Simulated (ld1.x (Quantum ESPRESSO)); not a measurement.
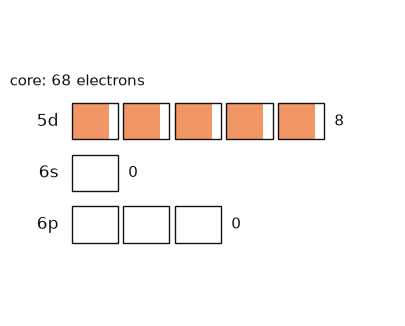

Fig. 1: The valence shells of the reference configuration: a box for each of the 2l + 1 orbitals, shaded by the share of the shell that is filled, with the electron count at the right.

Pt: pseudopotential generation (part 1 of 2)

Platinum (Pt, Z = 78), core [Xe] 4f14, reference valence 5d8 6s0 6p0 (an ion of charge +2), valence charge 10. Computed at this level: TM potential, PBE, fully relativistic, made with ld1.x (Quantum ESPRESSO) 7.5.

### Input
```
 &input
   title='Pt', zed=78., rel=2, dft='PBE', iswitch=3,
   config='[Xe] 4f14 5d8 6s0 6p0', rel_dist='average',
   nld=5, rlderiv=3.50, eminld=-4.0, emaxld=5.0, deld=0.02
 /
 &inputp
   pseudotype=2, tm=.true., lloc=-1, rcloc=1.70,
   nlcc=.false.,
   file_pseudopw='Pt.UPF', file_wfcaegen='ae.wfc', file_wfcncgen='nc.wfc', file_beta='beta', file_chi='chi'
 /
3
6S  1  0   0.00   0.00  3.24  3.24  0.0
6P  2  1   0.00   0.00  2.95  2.95  0.0
5D  3  2   8.00   0.00  2.10  2.10  0.0
 &test
   configts(1)='5d8 6s0 6p0'
 /
```

### Input of the test run
```
 &input
   title='Pt', zed=78., rel=2, dft='PBE', iswitch=2,
   config='[Xe] 4f14 5d8 6s0 6p0', rel_dist='average'
 /
 &test
   file_pseudo='Pt.UPF', nconf=8,
   configts(1)='5d8 6s0 6p0',
   configts(2)='5d9 6s1 6p0',
   configts(3)='5d9 6s0 6p0',
   configts(4)='5d7 6s0 6p0',
   configts(5)='5d9.5 6s0.5 6p0',
   configts(6)='5d8 6s1 6p0',
   configts(7)='5d6 6s0 6p0',
   configts(8)='5d8 6s1 6p1'
 /
```

Hardware: 1 CPU thread, shared host.

Command:
```bash
ld1.x < Pt.in > Pt.out
```

### Output
```
     Program LD1 v.7.5
     --------------------------- All-electron run ----------------------------

     Pt
     dirac relativistic calculation

     atomic number is 78.00
     dft =PBE   lsd =0 sic =0 latt =0  beta=0.20 tr2=1.0E-14
     Exchange-correlation= PBE
                           (   1   4   3   4   0   0   0)
     mesh =1277 r(mesh) =  98.81913 a.u. xmin = -7.00 dx = 0.01250
     1 Ry =  13.60569312 eV, c = 137.03599908

     n l j   nl                  e(Ry)          e(Ha)          e(eV)
     Spin orbit split results
     1 0 0.5 1S 1( 2.00)     -5757.5690     -2878.7845    -78335.7171
     2 0 0.5 2S 1( 2.00)     -1011.9130      -505.9565    -13767.7777
     2 1 0.5 2P 1( 2.00)      -969.7715      -484.8858    -13194.4138
     2 1 1.5 2P 1( 4.00)      -842.6748      -421.3374    -11465.1749
     3 0 0.5 3S 1( 2.00)      -238.8471      -119.4236     -3249.6810
     3 1 0.5 3P 1( 2.00)      -219.9656      -109.9828     -2992.7839
     3 1 1.5 3P 1( 4.00)      -192.0261       -96.0131     -2612.6484
     4 0 0.5 4S 1( 2.00)       -52.5347       -26.2673      -714.7706
     4 1 0.5 4P 1( 2.00)       -44.5287       -22.2644      -605.8443
     4 1 1.5 4P 1( 4.00)       -37.8752       -18.9376      -515.3179
     3 2 1.5 3D 1( 4.00)      -160.6521       -80.3261     -2185.7837
     3 2 2.5 3D 1( 6.00)      -154.6315       -77.3158     -2103.8691
     5 0 0.5 5S 1( 2.00)        -9.0029        -4.5014      -122.4902
     5 1 0.5 5P 1( 2.00)        -6.4491        -3.2246       -87.7448
     5 1 1.5 5P 1( 4.00)        -5.3456        -2.6728       -72.7304
     4 2 1.5 4D 1( 4.00)       -24.7809       -12.3905      -337.1617
     4 2 2.5 4D 1( 6.00)       -23.5438       -11.7719      -320.3302
     4 3 2.5 4F 1( 6.00)        -6.8205        -3.4103       -92.7979
     4 3 3.5 4F 1( 8.00)        -6.5666        -3.2833       -89.3435
     5 2 1.5 5D 1( 3.20)        -1.9684        -0.9842       -26.7821
     5 2 2.5 5D 1( 4.80)        -1.8579        -0.9289       -25.2776
     6 0 0.5 6S 1( 0.00)        -1.6265        -0.8133       -22.1302
     6 1 0.5 6P 1( 0.00)        -1.1345        -0.5673       -15.4362
     6 1 1.5 6P 1( 0.00)        -1.0259        -0.5130       -13.9587
     Averaged results
     1 0     1S 1( 2.00)     -5757.5690     -2878.7845    -78335.7171
     2 0     2S 1( 2.00)     -1011.9130      -505.9565    -13767.7777
     2 1     2P 1( 6.00)      -885.0404      -442.5202    -12041.5879
     3 0     3S 1( 2.00)      -238.8471      -119.4236     -3249.6810
     3 1     3P 1( 6.00)      -201.3393      -100.6696     -2739.3602
     4 0     4S 1( 2.00)       -52.5347       -26.2673      -714.7706
     4 1     4P 1( 6.00)       -40.0930       -20.0465      -545.4934
     3 2     3D 1(10.00)      -157.0398       -78.5199     -2136.6349
     5 0     5S 1( 2.00)        -9.0029        -4.5014      -122.4902
     5 1     5P 1( 6.00)        -5.7134        -2.8567       -77.7352
     4 2     4D 1(10.00)       -24.0387       -12.0193      -327.0628
     4 3     4F 1(14.00)        -6.6754        -3.3377       -90.8240
     5 2     5D 1( 8.00)        -1.9021        -0.9511       -25.8794
     6 0     6S 1( 0.00)        -1.6265        -0.8133       -22.1302
     6 1     6P 1( 0.00)        -1.0621        -0.5311       -14.4512

     final scf error:  5.0E-15 reached in  29 iterations

     Etot =  -36891.384325 Ry,  -18445.692162 Ha, -501932.854004 eV

     Ekin =   42225.411858 Ry,   21112.705929 Ha,  574505.995726 eV
     Encl =  -92662.746394 Ry,  -46331.373197 Ha,-1260740.891370 eV
     Eh   =   14259.150501 Ry,    7129.575251 Ha,  194005.625917 eV
     Exc  =    -713.200290 Ry,    -356.600145 Ha,   -9703.584277 eV

     normalization and overlap integrals

     s(1S/1S) =  1.000000  <r> =   0.0171  <r2> =    0.0004  r(max) =   0.0106
     s(2S/2S) =  1.000000  <r> =   0.0717  <r2> =    0.0061  r(max) =   0.0612
     s(2P/2P) =  1.000000  <r> =   0.0591  <r2> =    0.0044  r(max) =   0.0459
     s(2P/2P) =  1.000000  <r> =   0.0675  <r2> =    0.0055  r(max) =   0.0526
     s(3S/3S) =  1.000000  <r> =   0.1865  <r2> =    0.0399  r(max) =   0.1726
     s(3P/3P) =  1.000000  <r> =   0.1768  <r2> =    0.0365  r(max) =   0.1622
     s(3P/3P) =  1.000000  <r> =   0.1923  <r2> =    0.0429  r(max) =   0.1770
     s(4S/4S) =  1.000000  <r> =   0.4149  <r2> =    0.1945  r(max) =   0.3890
     s(4P/4P) =  1.000000  <r> =   0.4179  <r2> =    0.1989  r(max) =   0.3890
     s(4P/4P) =  1.000000  <r> =   0.4518  <r2> =    0.2321  r(max) =   0.4193
     s(3D/3D) =  1.000000  <r> =   0.1676  <r2> =    0.0330  r(max) =   0.1378
     s(3D/3D) =  1.000000  <r> =   0.1723  <r2> =    0.0347  r(max) =   0.1413
     s(5S/5S) =  1.000000  <r> =   0.9523  <r2> =    1.0180  r(max) =   0.8657
     s(5P/5P) =  1.000000  <r> =   1.0323  <r2> =    1.2046  r(max) =   0.9215
     s(5P/5P) =  1.000000  <r> =   1.1298  <r2> =    1.4440  r(max) =   1.0058
     s(4D/4D) =  1.000000  <r> =   0.4617  <r2> =    0.2467  r(max) =   0.4141
     s(4D/4D) =  1.000000  <r> =   0.4729  <r2> =    0.2586  r(max) =   0.4246
     s(4F/4F) =  1.000000  <r> =   0.5124  <r2> =    0.3199  r(max) =   0.3842
     s(4F/4F) =  1.000000  <r> =   0.5197  <r2> =    0.3293  r(max) =   0.3890
     s(5D/5D) =  1.000000  <r> =   1.5261  <r2> =    2.7263  r(max) =   1.2285
     s(5D/5D) =  1.000000  <r> =   1.5807  <r2> =    2.9276  r(max) =   1.2596
     s(6S/6S) =  1.000000  <r> =   2.4950  <r2> =    6.9871  r(max) =   2.1832
     s(6P/6P) =  1.000000  <r> =   2.9868  <r2> =   10.0410  r(max) =   2.6007
     s(6P/6P) =  1.000000  <r> =   3.2435  <r2> =   11.8094  r(max) =   2.8385

     ------------------------ End of All-electron run ------------------------

     --------------------- Generating NC pseudopotential ---------------------

      Generating local potential from pseudized AE potential:
      Matching radius rcloc =   1.7000

      Local pseudo, rcloc= 1.679 Estimated cut-off energy=     8.51 Ry

     Fully relativistic calculation: |psi|^2

     Wfc 6S LC norm =  0.99991569 SC norm =  0.00008354 missing  0.00000077

     Wfc 6P LC norm =  0.99994239 SC norm =  0.00005728 missing  0.00000034

     Wfc 6P LC norm =  0.99995048 SC norm =  0.00004687 missing  0.00000265

     Wfc 5D LC norm =  0.99978051 SC norm =  0.00021948 missing  0.00000002

     Wfc 5D LC norm =  0.99979508 SC norm =  0.00020476 missing  0.00000016

      Wfc   6S  rcut= 3.216  Using Troullier-Martins method

      Wfc   6P  rcut= 2.984  Using Troullier-Martins method

      Wfc   6P  rcut= 2.984  Using Troullier-Martins method

      Wfc   5D  rcut= 2.103  Using Troullier-Martins method

      Wfc   5D  rcut= 2.103  Using Troullier-Martins method

     ------------------- End of pseudopotential generation -------------------

     --------------------------- All-electron run ----------------------------

     Pt
     dirac relativistic calculation

     atomic number is 78.00
     dft =PBE   lsd =0 sic =0 latt =0  beta=0.20 tr2=1.0E-14
     Exchange-correlation= PBE
                           (   1   4   3   4   0   0   0)
     mesh =1277 r(mesh) =  98.81913 a.u. xmin = -7.00 dx = 0.01250
     1 Ry =  13.60569312 eV, c = 137.03599908

     n l j   nl                  e(Ry)          e(Ha)          e(eV)
     Spin orbit split results
     1 0 0.5 1S 1( 2.00)     -5757.5690     -2878.7845    -78335.7171
     2 0 0.5 2S 1( 2.00)     -1011.9130      -505.9565    -13767.7777
     2 1 0.5 2P 1( 2.00)      -969.7715      -484.8858    -13194.4138
     2 1 1.5 2P 1( 4.00)      -842.6748      -421.3374    -11465.1749
     3 0 0.5 3S 1( 2.00)      -238.8471      -119.4236     -3249.6810
     3 1 0.5 3P 1( 2.00)      -219.9656      -109.9828     -2992.7839
     3 1 1.5 3P 1( 4.00)      -192.0261       -96.0131     -2612.6484
     4 0 0.5 4S 1( 2.00)       -52.5347       -26.2673      -714.7706
     4 1 0.5 4P 1( 2.00)       -44.5287       -22.2644      -605.8443
     4 1 1.5 4P 1( 4.00)       -37.8752       -18.9376      -515.3179
     3 2 1.5 3D 1( 4.00)      -160.6521       -80.3261     -2185.7837
     3 2 2.5 3D 1( 6.00)      -154.6315       -77.3158     -2103.8691
     5 0 0.5 5S 1( 2.00)        -9.0029        -4.5014      -122.4902
     5 1 0.5 5P 1( 2.00)        -6.4491        -3.2246       -87.7448
     5 1 1.5 5P 1( 4.00)        -5.3456        -2.6728       -72.7304
     4 2 1.5 4D 1( 4.00)       -24.7809       -12.3905      -337.1617
     4 2 2.5 4D 1( 6.00)       -23.5438       -11.7719      -320.3302
     4 3 2.5 4F 1( 6.00)        -6.8205        -3.4103       -92.7979
     4 3 3.5 4F 1( 8.00)        -6.5666        -3.2833       -89.3435
     5 2 1.5 5D 1( 3.20)        -1.9684        -0.9842       -26.7821
     5 2 2.5 5D 1( 4.80)        -1.8579        -0.9289       -25.2776
     6 0 0.5 6S 1( 0.00)        -1.6265        -0.8133       -22.1302
     6 1 0.5 6P 1( 0.00)        -1.1345        -0.5673       -15.4362
     6 1 1.5 6P 1( 0.00)        -1.0259        -0.5130       -13.9587
     Averaged results
     1 0     1S 1( 2.00)     -5757.5690     -2878.7845    -78335.7171
     2 0     2S 1( 2.00)     -1011.9130      -505.9565    -13767.7777
     2 1     2P 1( 6.00)      -885.0404      -442.5202    -12041.5879
     3 0     3S 1( 2.00)      -238.8471      -119.4236     -3249.6810
     3 1     3P 1( 6.00)      -201.3393      -100.6696     -2739.3602
     4 0     4S 1( 2.00)       -52.5347       -26.2673      -714.7706
     4 1     4P 1( 6.00)       -40.0930       -20.0465      -545.4934
     3 2     3D 1(10.00)      -157.0398       -78.5199     -2136.6349
     5 0     5S 1( 2.00)        -9.0029        -4.5014      -122.4902
     5 1     5P 1( 6.00)        -5.7134        -2.8567       -77.7352
     4 2     4D 1(10.00)       -24.0387       -12.0193      -327.0628
     4 3     4F 1(14.00)        -6.6754        -3.3377       -90.8240
     5 2     5D 1( 8.00)        -1.9021        -0.9511       -25.8794
     6 0     6S 1( 0.00)        -1.6265        -0.8133       -22.1302
     6 1     6P 1( 0.00)        -1.0621        -0.5311       -14.4512

     final scf error:  5.0E-15 reached in  29 iterations

     Etot =  -36891.384325 Ry,  -18445.692162 Ha, -501932.854004 eV

     Ekin =   42225.411858 Ry,   21112.705929 Ha,  574505.995726 eV
     Encl =  -92662.746394 Ry,  -46331.373197 Ha,-1260740.891370 eV
     Eh   =   14259.150501 Ry,    7129.575251 Ha,  194005.625917 eV
     Exc  =    -713.200290 Ry,    -356.600145 Ha,   -9703.584277 eV

     normalization and overlap integrals

     s(1S/1S) =  1.000000  <r> =   0.0171  <r2> =    0.0004  r(max) =   0.0106
     s(2S/2S) =  1.000000  <r> =   0.0717  <r2> =    0.0061  r(max) =   0.0612
     s(2P/2P) =  1.000000  <r> =   0.0591  <r2> =    0.0044  r(max) =   0.0459
     s(2P/2P) =  1.000000  <r> =   0.0675  <r2> =    0.0055  r(max) =   0.0526
     s(3S/3S) =  1.000000  <r> =   0.1865  <r2> =    0.0399  r(max) =   0.1726
     s(3P/3P) =  1.000000  <r> =   0.1768  <r2> =    0.0365  r(max) =   0.1622
     s(3P/3P) =  1.000000  <r> =   0.1923  <r2> =    0.0429  r(max) =   0.1770
     s(4S/4S) =  1.000000  <r> =   0.4149  <r2> =    0.1945  r(max) =   0.3890
     s(4P/4P) =  1.000000  <r> =   0.4179  <r2> =    0.1989  r(max) =   0.3890
     s(4P/4P) =  1.000000  <r> =   0.4518  <r2> =    0.2321  r(max) =   0.4193
     s(3D/3D) =  1.000000  <r> =   0.1676  <r2> =    0.0330  r(max) =   0.1378
     s(3D/3D) =  1.000000  <r> =   0.1723  <r2> =    0.0347  r(max) =   0.1413
     s(5S/5S) =  1.000000  <r> =   0.9523  <r2> =    1.0180  r(max) =   0.8657
     s(5P/5P) =  1.000000  <r> =   1.0323  <r2> =    1.2046  r(max) =   0.9215
     s(5P/5P) =  1.000000  <r> =   1.1298  <r2> =    1.4440  r(max) =   1.0058
     s(4D/4D) =  1.000000  <r> =   0.4617  <r2> =    0.2467  r(max) =   0.4141
     s(4D/4D) =  1.000000  <r> =   0.4729  <r2> =    0.2586  r(max) =   0.4246
     s(4F/4F) =  1.000000  <r> =   0.5124  <r2> =    0.3199  r(max) =   0.3842
     s(4F/4F) =  1.000000  <r> =   0.5197  <r2> =    0.3293  r(max) =   0.3890
     s(5D/5D) =  1.000000  <r> =   1.5261  <r2> =    2.7263  r(max) =   1.2285
     s(5D/5D) =  1.000000  <r> =   1.5807  <r2> =    2.9276  r(max) =   1.2596
     s(6S/6S) =  1.000000  <r> =   2.4950  <r2> =    6.9871  r(max) =   2.1832
     s(6P/6P) =  1.000000  <r> =   2.9868  <r2> =   10.0410  r(max) =   2.6007
     s(6P/6P) =  1.000000  <r> =   3.2435  <r2> =   11.8094  r(max) =   2.8385

     ------------------------ End of All-electron run ------------------------

     Computing logarithmic derivative in   3.48881
     Computing logarithmic derivative in   3.48881
     Computing the partial wave expansion
     R is outside the sphere for l=    0 j= 0.50
     R is outside the sphere for l=    1 j= 0.50
     R is outside the sphere for l=    1 j= 1.50
     R is outside the sphere for l=    2 j= 1.50
     R is outside the sphere for l=    2 j= 2.50

     ---------------------- Testing the pseudopotential ----------------------

     Pt
     dirac relativistic calculation

     atomic number is 78.00   valence charge is 10.00
     dft =PBE   lsd =0 sic =0 latt =0  beta=0.20 tr2=1.0E-14
     mesh =1277 r(mesh) =  98.81913 xmin = -7.00 dx = 0.01250

     n l  j  nl             e AE (Ry)       e PS (Ry)    De AE-PS (Ry)
     3 2 1.5 5D   1( 3.20)       -1.96845       -1.96845       -0.00000
     3 2 2.5 5D   1( 4.80)       -1.85787       -1.85788        0.00001
     1 0 0.5 6S   1( 0.00)       -1.62654       -1.62654        0.00000
     2 1 0.5 6P   1( 0.00)       -1.13454       -1.13454       -0.00000
     2 1 1.5 6P   1( 0.00)       -1.02595       -1.02595        0.00000

     eps = 1.6E-16  iter =  9

     Etot =  -36891.384325 Ry,  -18445.692162 Ha, -501932.854004 eV
     Etotps =   -50.013536 Ry,     -25.006768 Ha,    -680.468824 eV

     Ekin =      39.636022 Ry,      19.818011 Ha,     539.275558 eV
     Encl =    -117.316598 Ry,     -58.658299 Ha,   -1596.173624 eV
     Ehrt =      37.013087 Ry,      18.506544 Ha,     503.588707 eV
     Ecxc =      -7.518593 Ry,      -3.759296 Ha,    -102.295666 eV
     Epseu=      -1.827456 Ry,      -0.913728 Ha,     -24.863799 eV

     ---------------------- End of pseudopotential test ----------------------
```

### Output of the test run (extracts)
```
     ---------------------- Testing the pseudopotential ----------------------

     Pt
     dirac relativistic calculation

     atomic number is 78.00   valence charge is 10.00
     dft =PBE   lsd =0 sic =0 latt =0  beta=0.20 tr2=1.0E-14
     mesh =1277 r(mesh) =  98.81913 xmin = -7.00 dx = 0.01250

     n l  j  nl             e AE (Ry)       e PS (Ry)    De AE-PS (Ry)
     3 2 1.5 5D   1( 3.20)       -1.96845       -1.96845       -0.00000
     3 2 2.5 5D   1( 4.80)       -1.85787       -1.85788        0.00001
     1 0 0.5 6S   1( 0.00)       -1.62654       -1.62654        0.00000
     2 1 0.5 6P   1( 0.00)       -1.13454       -1.13454       -0.00000
     2 1 1.5 6P   1( 0.00)       -1.02595       -1.02595        0.00000

     eps = 1.6E-16  iter =  9

     Etot =  -36891.384325 Ry,  -18445.692162 Ha, -501932.854004 eV
     Etotps =   -50.013536 Ry,     -25.006768 Ha,    -680.468824 eV

     Ekin =      39.636022 Ry,      19.818011 Ha,     539.275558 eV
     Encl =    -117.316598 Ry,     -58.658299 Ha,   -1596.173624 eV
     Ehrt =      37.013087 Ry,      18.506544 Ha,     503.588707 eV
     Ecxc =      -7.518593 Ry,      -3.759296 Ha,    -102.295666 eV
     Epseu=      -1.827456 Ry,      -0.913728 Ha,     -24.863799 eV

     ---------------------- End of pseudopotential test ----------------------

     ---------------------- Testing the pseudopotential ----------------------

     Pt
     dirac relativistic calculation

     atomic number is 78.00   valence charge is 10.00
     dft =PBE   lsd =0 sic =0 latt =0  beta=0.20 tr2=1.0E-14
     mesh =1277 r(mesh) =  98.81913 xmin = -7.00 dx = 0.01250

     n l  j  nl             e AE (Ry)       e PS (Ry)    De AE-PS (Ry)
     3 2 1.5 5D   1( 3.60)       -0.51273       -0.51341        0.00068
     3 2 2.5 5D   1( 5.40)       -0.41513       -0.41635        0.00122
     1 0 0.5 6S   1( 1.00)       -0.41712       -0.41952        0.00240
     2 1 0.5 6P   1( 0.00)       -0.08921       -0.08921        0.00000
     2 1 1.5 6P   1( 0.00)       -0.05396       -0.05525        0.00130

     eps = 9.1E-15  iter = 23

     Etot =  -36893.529861 Ry,  -18446.764931 Ha, -501962.045516 eV
     Etotps =   -52.159868 Ry,     -26.079934 Ha,    -709.671161 eV
     dEtot_ae =      -2.145537 Ry
     dEtot_ps =      -2.146332 Ry,   Delta E=       0.000796 Ry

     Ekin =      40.270766 Ry,      20.135383 Ha,     547.911690 eV
     Encl =    -132.880270 Ry,     -66.440135 Ha,   -1807.928178 eV
     Ehrt =      50.227088 Ry,      25.113544 Ha,     683.374348 eV
     Ecxc =      -8.707711 Ry,      -4.353855 Ha,    -118.474440 eV
     Epseu=      -1.069742 Ry,      -0.534871 Ha,     -14.554581 eV

     ---------------------- End of pseudopotential test ----------------------

     ---------------------- Testing the pseudopotential ----------------------

     Pt
     dirac relativistic calculation

     atomic number is 78.00   valence charge is 10.00
     dft =PBE   lsd =0 sic =0 latt =0  beta=0.20 tr2=1.0E-14
     mesh =1277 r(mesh) =  98.81913 xmin = -7.00 dx = 0.01250

     n l  j  nl             e AE (Ry)       e PS (Ry)    De AE-PS (Ry)
     3 2 1.5 5D   1( 3.60)       -1.11359       -1.11305       -0.00053
     3 2 2.5 5D   1( 5.40)       -1.01283       -1.01273       -0.00010
     1 0 0.5 6S   1( 0.00)       -0.94733       -0.94697       -0.00035
     2 1 0.5 6P   1( 0.00)       -0.54153       -0.54153        0.00000
     2 1 1.5 6P   1( 0.00)       -0.47186       -0.47470        0.00283

     eps = 4.5E-16  iter =  9

     Etot =  -36892.852916 Ry,  -18446.426458 Ha, -501952.835210 eV
     Etotps =   -51.481741 Ry,     -25.740871 Ha,    -700.444771 eV
     dEtot_ae =      -1.468592 Ry
     dEtot_ps =      -1.468205 Ry,   Delta E=      -0.000387 Ry

     Ekin =      41.297650 Ry,      20.648825 Ha,     561.883146 eV
     Encl =    -127.045883 Ry,     -63.522942 Ha,   -1728.547301 eV
     Ehrt =      44.462188 Ry,      22.231094 Ha,     604.938883 eV
     Ecxc =      -8.303896 Ry,      -4.151948 Ha,    -112.980258 eV
     Epseu=      -1.891799 Ry,      -0.945900 Ha,     -25.739241 eV

     ---------------------- End of pseudopotential test ----------------------

     ---------------------- Testing the pseudopotential ----------------------

     Pt
     dirac relativistic calculation

     atomic number is 78.00   valence charge is 10.00
     dft =PBE   lsd =0 sic =0 latt =0  beta=0.20 tr2=1.0E-14
     mesh =1277 r(mesh) =  98.81913 xmin = -7.00 dx = 0.01250

     n l  j  nl             e AE (Ry)       e PS (Ry)    De AE-PS (Ry)
     3 2 1.5 5D   1( 2.80)       -2.92008       -2.92438        0.00430
     3 2 2.5 5D   1( 4.20)       -2.79930       -2.80303        0.00373
     1 0 0.5 6S   1( 0.00)       -2.37723       -2.38296        0.00573  !
     2 1 0.5 6P   1( 0.00)       -1.80805       -1.80805        0.00000
     2 1 1.5 6P   1( 0.00)       -1.66112       -1.87545        0.21434  !

     eps = 1.1E-15  iter =  7

     Etot =  -36889.016654 Ry,  -18444.508327 Ha, -501900.640210 eV
     Etotps =   -47.644220 Ry,     -23.822110 Ha,    -648.232632 eV
     dEtot_ae =       2.367670 Ry
     dEtot_ps =       2.369316 Ry,   Delta E=      -0.001646 Ry

     Ekin =      37.215105 Ry,      18.607553 Ha,     506.337301 eV
     Encl =    -106.140798 Ry,     -53.070399 Ha,   -1444.119120 eV
     Ehrt =      29.627827 Ry,      14.813914 Ha,     403.107123 eV
     Ecxc =      -6.622927 Ry,      -3.311463 Ha,     -90.109512 eV
     Epseu=      -1.723427 Ry,      -0.861714 Ha,     -23.448425 eV

     ---------------------- End of pseudopotential test ----------------------
```

(Continued in part 2.) Outcome of the run: generated, with a ghost state.

The calculation behind this took 3.2 s of wall time on one thread (processor not recorded).
